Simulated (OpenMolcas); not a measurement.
**Run report: H2O2, single-point calculation**

H2O2, SMILES OO, computed with CASSCF/def2-TZVPP (OpenMolcas 26.06).

The geometry comes from this level: PBE0-D4/def2-TZVP.

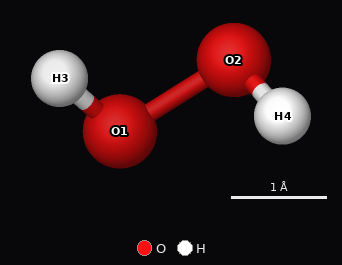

*The structure as given in the input (ball-and-stick view, seen on its broad side; atoms are numbered from 1 in the order of the input).*

Bond lengths as drawn: H–O 0.96 Å and O–O 1.43 Å.

**Input file**
```
&GATEWAY
  BasLib=$CurrDir
  BasisSet
  O.def2-TZVPP....
  O1 -0.486800 -0.581100 0.030600 angstrom
  O2 0.048300 0.728400 0.206900 angstrom
  End of Basis
  BasisSet
  H.def2-TZVPP....
  H3 0.186400 -1.117000 0.467400 angstrom
  H4 0.252100 0.969800 -0.704900 angstrom
  End of Basis

&SEWARD

&RASSCF
  FileOrb=$CurrDir/step1.ScfOrb
  Spin=1
  Nactel=14 0 0
  Inactive=2
  Ras2=10
  OrbListing=Few
  OrbAppear=Compact
```

Command:
```bash
export MOLCAS_MEM=1860
pymolcas step2.input > step2.log
```

**What the program printed**
```
--- Start Module: gateway ---

                                              &GATEWAY

                       available to each process: 1.9 GB of memory, 1 thread

 Basis Set     1 Label: O.DEF2-TZVPP....
 Basis set is read from library:.
 basistype.tbl is not found

 Basis Set     2 Label: H.DEF2-TZVPP....
 Basis set is read from library:.
 basistype.tbl is not found

++    Symmetry information:
      ---------------------

                    Character Table for C1

                             E
                    a        1  x, y, xy, Rz, z, xz, Ry, yz, Rx, I
--

++    Basis set information:
      ----------------------

      Basis set label: O.DEF2-TZVPP.........

      Electronic valence basis set:
      ------------------
      Associated Effective Charge   8.000000 au
      Associated Actual Charge      8.000000 au
      Nuclear Model: Point charge

      Shell  nPrim  nBasis  Cartesian Spherical Contaminant
         s      11       5        X
         p       6       3        X
         d       2       2                 X
         f       1       1                 X

      Basis set label: H.DEF2-TZVPP.........

      Electronic valence basis set:
      ------------------
      Associated Effective Charge   1.000000 au
      Associated Actual Charge      1.000000 au
      Nuclear Model: Point charge

      Shell  nPrim  nBasis  Cartesian Spherical Contaminant
         s       5       3        X
         p       2       2        X
         d       1       1                 X
--

++    Molecular structure info:
      -------------------------

                    ************************************************
                    **** Cartesian Coordinates / bohr, angstrom ****
                    ************************************************

     Center  Label                x              y              z                     x              y              z
        1      O1              -0.919919      -1.098120       0.057826             -0.486800      -0.581100       0.030600
        2      O2               0.091274       1.376477       0.390984              0.048300       0.728400       0.206900
        3      H3               0.352245      -2.110824       0.883258              0.186400      -1.117000       0.467400
        4      H4               0.476400       1.832656      -1.332068              0.252100       0.969800      -0.704900

                    ***************************************
                    *    InterNuclear Distances / bohr    *
                    ***************************************

               1 O1            2 O2            3 H3            4 H4
    1 O1       0.000000
    2 O2       2.693906        0.000000
    3 H3       1.823543        3.531530        0.000000
    4 H4       3.531425        1.823549        4.524834        0.000000

                    *******************************************
                    *    InterNuclear Distances / angstrom    *
                    *******************************************

               1 O1            2 O2            3 H3            4 H4
    1 O1       0.000000
    2 O2       1.425554        0.000000
    3 H3       0.964977        1.868805        0.000000
    4 H4       1.868749        0.964981        2.394439        0.000000

                    **************************************
                    *    Valence Bond Angles / degree    *
                    **************************************
                          Atom centers                 Phi
                      2 O2       1 O1       3 H3       101.09
                      1 O1       2 O2       4 H4       101.08

           ***************************************************************
           *              Valence Dihedral Angles / degree               *
           ***************************************************************
                    Atom centers                       Phi1     Phi2     Theta
           3 H3       1 O1       2 O2       4 H4        101.09   101.08   113.39
--

            Nuclear Potential Energy             37.28311876 au

--- Stop Module: gateway /rc=_RC_ALL_IS_WELL_ ---

--- Start Module: seward ---

                                              &SEWARD

                       available to each process: 1.9 GB of memory, 1 thread

               SEWARD will generate:
                  Multipole Moment integrals up to order  2
                  Kinetic Energy integrals
                  Nuclear Attraction integrals (point charge)
                  One-Electron Hamiltonian integrals
                  Velocity integrals
                  Orbital angular momentum around ( -0.3652   0.1227   0.1978 )
                  Velocity quadrupole around ( -0.3652   0.1227   0.1978 )
                  Two-Electron Repulsion integrals

                   Integrals are discarded if absolute value <: 1.00E-14
                   Integral cutoff threshold is set to       <: 1.00E-16

            Nuclear Potential Energy             37.28311876 au

      Basis set specifications :
      Symmetry species         a
      Basis functions           90

--- Stop Module: seward /rc=_RC_ALL_IS_WELL_ ---
--- Module seward spent 4 seconds ---

--- Start Module: rasscf ---

                                              &RASSCF

                       available to each process: 1.9 GB of memory, 1 thread

      Header of the ONEINT file:
      --------------------------

      OrdInt status: non-squared

      Cartesian coordinates in angstrom:
      -----------------------------------------------------
      No.  Label        X            Y            Z
      -----------------------------------------------------
       1   O1        -0.48680000  -0.58110000   0.03060000
       2   O2         0.04830000   0.72840000   0.20690000
       3   H3         0.18640000  -1.11700000   0.46740000
       4   H4         0.25210000   0.96980000  -0.70490000
      -----------------------------------------------------
      Nuclear repulsion energy =   37.28311876

++    Wave function specifications:
      -----------------------------

      Number of closed shell electrons           4
      Number of electrons in active shells      14
      Max number of holes in RAS1 space          0
      Max nr of electrons in RAS3 space          0
      Number of inactive orbitals                2
      Number of active orbitals                 10
      Number of secondary orbitals              78
      Spin quantum number                      0.0
      State symmetry                             1
--

++    Orbital specifications:
      -----------------------

      Symmetry species                           1
                                                 a
      Frozen orbitals                            0
      Inactive orbitals                          2
      Active orbitals                           10
      RAS1 orbitals                              0
      RAS2 orbitals                             10
      RAS3 orbitals                              0
      Secondary orbitals                        78
      Deleted orbitals                           0
      Number of basis functions                 90
--

++    CI expansion specifications:
      ----------------------------

      Number of CSFs                          4950
      Number of spin combinations             7260
      Number of determinants                 14400
      Number of root(s) required                 1
      Root chosen for geometry opt.              1
      CI root used                               1

      highest root included in the CI            1
      max. size of the explicit Hamiltonian    200
--

++    Optimization specifications:
      ----------------------------

      RASSCF algorithm: Conventional
      Maximum number of macro iterations       200
      Maximum number of SX iterations          100
      Threshold for RASSCF energy            1.000E-08
      Threshold for max MO rotation          1.000E-01
      Threshold for max BLB element          1.000E-04
      Level shift parameter                  5.000E-01
      Make Quasi-Newton update
--

      The MO-coefficients are taken from the file:
      step1.ScfOrb
      Title: SCF orbitals

      Total molecular charge    0.00

      ************************************************************************************************************************
      *                                            Wave function control section                                             *
      ************************************************************************************************************************

                                         RASSCF iterations: Energy and convergence statistics
                                         ----------------------------------------------------

          iter iter root      energy       change     param      element    value   shift minimum  type update hh:mm:ss
 Nr of preliminary CI iterations:   4
 ###############################################################################
 ###    WARNING: Large orbital rotation.                                     ###
 ###############################################################################
      Molecular orbital  10 of symmetry 1 MO space 2  weight is    0.242908
 ###############################################################################
 ###    WARNING: Large orbital rotation.                                     ###
 ###############################################################################
      Molecular orbital  11 of symmetry 1 MO space 2  weight is    0.270528
        1   1   32    1  -150.87190043    0.00E+00   6.44E-01*  12  20 1 -1.87E-02*  0.00   0.00    SX    NO    0:00:01
        2   5   23    1  -150.94371054   -7.18E-02*  6.57E-02    7  43 1 -2.78E-02*  0.00   0.00    SX    NO    0:00:00
        3   3   22    1  -150.95031952   -6.61E-03*  3.40E-02    7  43 1 -6.88E-03*  0.00   0.00    SX    NO    0:00:00
        4   4   21    1  -150.95143952   -1.12E-03* -2.06E-02    5  14 1 -2.52E-03*  0.00   0.00    SX    NO    0:00:00
        5   4   20    1  -150.95175502   -3.15E-04* -2.38E-02    6  13 1  1.37E-03*  0.00   2.29    LS   YES    0:00:00
        6   4   17    1  -150.95190414   -1.49E-04*  6.92E-03    7  43 1  1.44E-03*  0.00   1.12    QN   YES    0:00:00
        7   4   14    1  -150.95193930   -3.52E-05*  7.09E-03    7  43 1  6.79E-04*  0.00   2.07    LS   YES    0:00:00
        8   4   17    1  -150.95195218   -1.29E-05*  2.26E-03    1  10 1  6.60E-04*  0.00   1.04    QN   YES    0:00:00
        9   4   11    1  -150.95195754   -5.36E-06* -1.38E-03    1  10 1  1.94E-04*  0.00   1.39    QN   YES    0:00:00
       10   4   11    1  -150.95195862   -1.08E-06* -8.54E-04    6  39 1  5.20E-05   0.00   1.28    QN   YES    0:00:00
       11   4   10    1  -150.95195881   -1.92E-07*  4.78E-04    1  10 1 -3.69E-05   0.00   1.40    QN   YES    0:00:00
       12   3    7    1  -150.95195885   -4.42E-08* -1.91E-04    9  51 1  1.38E-05   0.00   1.30    QN   YES    0:00:00
       13   3    7    1  -150.95195886   -1.02E-08* -1.72E-04    9  39 1  9.33E-06   0.00   1.61    QN   YES    0:00:00
       14   3    7    1  -150.95195887   -4.87E-09  -8.21E-05    1  10 1  8.24E-06   0.00   1.38    QN   YES    0:00:00
      Convergence after 14 iterations
       15   2    7    1  -150.95195887   -1.21E-09  -8.21E-05    1  10 1  2.88E-06   0.00   1.38    QN   YES    0:00:00

      ************************************************************************************************************************
                                                      Wave function printout:
                       occupation of active orbitals, and spin coupling of open shells (u,d: Spin up or down)
      ************************************************************************************************************************

      Note: transformation to natural orbitals
      has been made, which may change the order of the CSFs.

      printout of CI-coefficients larger than  0.05 for root  1
      energy=    -150.951959
      conf/sym  1111111111     Coeff  Weight
             1  2222222000  -0.97221 0.94518
           456  2222022002   0.15742 0.02478
           727  22ud222ud0   0.09532 0.00909
           876  2202222200   0.05178 0.00268

      Natural orbitals and occupation numbers for root  1
      sym 1:   1.998619   1.997533   1.975650   1.977240   1.941130   1.999268   1.998891   0.024365   0.024164   0.063141

      ************************************************************************************************************************
      *                                                    Final results                                                     *
      ************************************************************************************************************************

++    Final optimization conditions:
      ------------------------------

      Average CI energy                            -150.95195887
      RASSCF energy for state  1                   -150.95195887
      Super-CI energy                                -0.00000000
      RASSCF energy change                            0.00000000
      Max change in MO coefficients               5.118E-05
      Max non-diagonal density matrix element    -8.211E-05
      Maximum BLB matrix element                  2.877E-06
      (orbital pair   1,  10 in symmetry   1)
      Norm of electronic gradient            1.301E-05
--

      Final state energy(ies):
      ------------------------

::    RASSCF root number  1 Total energy:   -150.95195887

++    Molecular orbitals:
      -------------------

      Pseudonatural active orbitals and approximate occupation numbers

      MOLECULAR ORBITALS FOR SYMMETRY SPECIES 1: a

      INDEX  ENERGY  OCCUPATION COEFFICIENTS ...
          1  -20.5838    2.0000
                 1 O1     1s     (-0.3105)   2 O1     1s     (-0.4603)  32 O2     1s     ( 0.3105)  33 O2     1s     ( 0.4603)

          2  -20.5641    2.0000
                 1 O1     1s     ( 0.3111)   2 O1     1s     ( 0.4620)  32 O2     1s     ( 0.3110)  33 O2     1s     ( 0.4619)

          3   -1.2966    1.9986
                 2 O1     1s     (-0.1464)   3 O1     1s     ( 0.2417)   4 O1     1s     ( 0.3337)   5 O1     1s     ( 0.1462)
                12 O1     2pz    (-0.1180)  13 O1     2pz    (-0.1041)  33 O2     1s     (-0.1464)  34 O2     1s     ( 0.2417)
                35 O2     1s     ( 0.3337)  36 O2     1s     ( 0.1462)
          4   -1.0323    1.9975
                 2 O1     1s     ( 0.1561)   3 O1     1s     (-0.2536)   4 O1     1s     (-0.3656)   5 O1     1s     (-0.2120)
                 6 O1     2px    ( 0.1472)   7 O1     2px    ( 0.1211)  33 O2     1s     (-0.1561)  34 O2     1s     ( 0.2536)
                35 O2     1s     ( 0.3656)  36 O2     1s     ( 0.2121)
          5   -0.7450    1.9756
                 6 O1     2px    ( 0.2023)   7 O1     2px    ( 0.1629)   9 O1     2py    (-0.1086)  12 O1     2pz    ( 0.1637)
                13 O1     2pz    ( 0.1355)  43 O2     2pz    (-0.2794)  44 O2     2pz    (-0.2261)  45 O2     2pz    (-0.1118)
                63 H3     1s     ( 0.1366)  64 H3     1s     ( 0.2092)  77 H4     1s     ( 0.1366)  78 H4     1s     ( 0.2092)

          6   -0.8210    1.9772
                 6 O1     2px    ( 0.2246)   7 O1     2px    ( 0.1828)   9 O1     2py    (-0.1121)  43 O2     2pz    ( 0.2563)
                44 O2     2pz    ( 0.2050)  63 H3     1s     ( 0.1321)  64 H3     1s     ( 0.1980)  77 H4     1s     (-0.1321)
                78 H4     1s     (-0.1980)
          7   -0.6749    1.9411
                 6 O1     2px    (-0.1331)   7 O1     2px    (-0.1240)   9 O1     2py    (-0.2899)  10 O1     2py    (-0.2623)
                37 O2     2px    ( 0.1293)  38 O2     2px    ( 0.1162)  40 O2     2py    ( 0.2912)  41 O2     2py    ( 0.2649)
                42 O2     2py    ( 0.1024)
          8   -0.6380    1.9993
                 6 O1     2px    ( 0.1847)   7 O1     2px    ( 0.1658)  12 O1     2pz    (-0.2633)  13 O1     2pz    (-0.2350)
                14 O1     2pz    (-0.1484)  37 O2     2px    ( 0.2935)  38 O2     2px    ( 0.2628)  39 O2     2px    ( 0.1542)
                40 O2     2py    (-0.1340)  41 O2     2py    (-0.1195)
          9   -0.5626    1.9989
                 6 O1     2px    (-0.1340)   7 O1     2px    (-0.1245)   8 O1     2px    (-0.1106)  12 O1     2pz    ( 0.3082)
                13 O1     2pz    ( 0.2738)  14 O1     2pz    ( 0.1760)  37 O2     2px    ( 0.3076)  38 O2     2px    ( 0.2755)
                39 O2     2px    ( 0.1894)  40 O2     2py    (-0.1199)  41 O2     2py    (-0.1092)
         10    0.7304    0.0244
                 3 O1     1s     (-0.2163)   4 O1     1s     (-0.1385)   5 O1     1s     (-0.1281)   6 O1     2px    (-0.3200)
                 7 O1     2px    (-0.1349)   9 O1     2py    ( 0.2232)  10 O1     2py    ( 0.1282)  12 O1     2pz    (-0.1955)
                34 O2     1s     (-0.2167)  35 O2     1s     (-0.1387)  36 O2     1s     (-0.1283)  43 O2     2pz    ( 0.4190)
                44 O2     2pz    ( 0.1918)  63 H3     1s     ( 0.2564)  64 H3     1s     ( 0.4896)  77 H4     1s     ( 0.2568)
                78 H4     1s     ( 0.4903)
         11    0.7422    0.0242
                 3 O1     1s     ( 0.1886)   4 O1     1s     ( 0.1364)   5 O1     1s     ( 0.1018)   6 O1     2px    ( 0.3315)
                 7 O1     2px    ( 0.1360)   9 O1     2py    (-0.2158)  10 O1     2py    (-0.1087)  12 O1     2pz    ( 0.2118)
                34 O2     1s     (-0.1882)  35 O2     1s     (-0.1361)  36 O2     1s     (-0.1016)  43 O2     2pz    ( 0.4339)
                44 O2     2pz    ( 0.1812)  63 H3     1s     (-0.2566)  64 H3     1s     (-0.4600)  77 H4     1s     ( 0.2562)
                78 H4     1s     ( 0.4591)
         12    0.3850    0.0631
                 3 O1     1s     ( 0.1265)   4 O1     1s     ( 0.1966)   6 O1     2px    ( 0.1874)   7 O1     2px    ( 0.1491)
                 9 O1     2py    ( 0.4447)  10 O1     2py    ( 0.3745)  34 O2     1s     (-0.1265)  35 O2     1s     (-0.1966)
                37 O2     2px    ( 0.1890)  38 O2     2px    ( 0.1508)  40 O2     2py    ( 0.4441)  41 O2     2py    ( 0.3740)

--

      Von Neumann Entropy (Root   1) =  0.39155

      Mulliken population analysis for root number:  1
      -----------------------------------------------

++    Molecular charges:
      ------------------

      Mulliken charges per centre and basis function type
      ---------------------------------------------------

                O1      O2      H3      H4
      1s       3.8400  3.8400  0.6977  0.6977
      2px      1.5462  1.7963  0.0244  0.0312
      2pz      1.8167  1.4214  0.0288  0.0227
      2py      0.9835  1.1287  0.0168  0.0161
      3d2+     0.0077  0.0069  0.0016  0.0004
      3d1+     0.0043  0.0030  0.0017  0.0030
      3d0      0.0036  0.0110  0.0018  0.0030
      3d1-     0.0056  0.0079  0.0012  0.0017
      3d2-     0.0145  0.0069  0.0020  0.0003
      4f3+     0.0005  0.0007  0.0000  0.0000
      4f2+     0.0001  0.0002  0.0000  0.0000
      4f1+     0.0001  0.0001  0.0000  0.0000
      4f0      0.0002  0.0003  0.0000  0.0000
      4f1-     0.0004  0.0003  0.0000  0.0000
      4f2-     0.0003  0.0001  0.0000  0.0000
      4f3-     0.0004  0.0003  0.0000  0.0000
      Total    8.2240  8.2240  0.7760  0.7760

      N-E     -0.2240 -0.2240  0.2240  0.2240

      Total electronic charge=   18.000000

      Total            charge=   -0.000000
--

      Expectation values of various properties for root number:  1
      -----------------------------------------------------------

++    Molecular properties:
      ---------------------

      Charge (e):
                      =   -0.0000
      Dipole Moment (debye):
      Origin of the operator (angstrom)=   -0.1933    0.0649    0.1047
                   X=  1.4826E+00               Y= -4.9783E-01               Z= -8.0299E-01           Total=  1.7581E+00
      Quadrupole Moment (debye*angstrom):
      Origin of the operator (angstrom)=   -0.1933    0.0649    0.1047
                  XX= -1.1976E+01              XY= -8.1689E-01              XZ= -4.1671E-01              YY= -9.6452E+00
                  YZ= -2.6434E+00              ZZ= -1.0607E+01
      In traceless form (debye*angstrom)
                  XX= -1.8502E+00              XY= -1.2253E+00              XZ= -6.2507E-01              YY=  1.6465E+00
                  YZ= -3.9650E+00              ZZ=  2.0368E-01
--

      Average orbitals are written to the RASORB file
      Natural orbitals for root   1 are written to the RASORB.1 file
      Spin density orbitals for root   1 are written to the SPDORB.1 file

--- Stop Module: rasscf /rc=_RC_ALL_IS_WELL_ ---
--- Module rasscf spent 11 seconds ---

.##################.
.# Happy landing! #.
.##################.

    Timing: Wall=16.19 User=12.80 System=3.18
```

**Results in brief**

- outcome: converged
- total energy: −150.951959 hartree
- CASSCF energy: −150.951959 hartree
- basis functions: 90
- hardware: 1 thread of Intel Xeon @ 2.90GHz (Ice Lake), 192 GiB of memory available, shared host
- wall time: 17 s
- peak memory: 0.49 GiB

**Notes**

The record of the run, not the program, notes: an active orbital turned away from the chosen space; an active orbital is nearly full or empty.
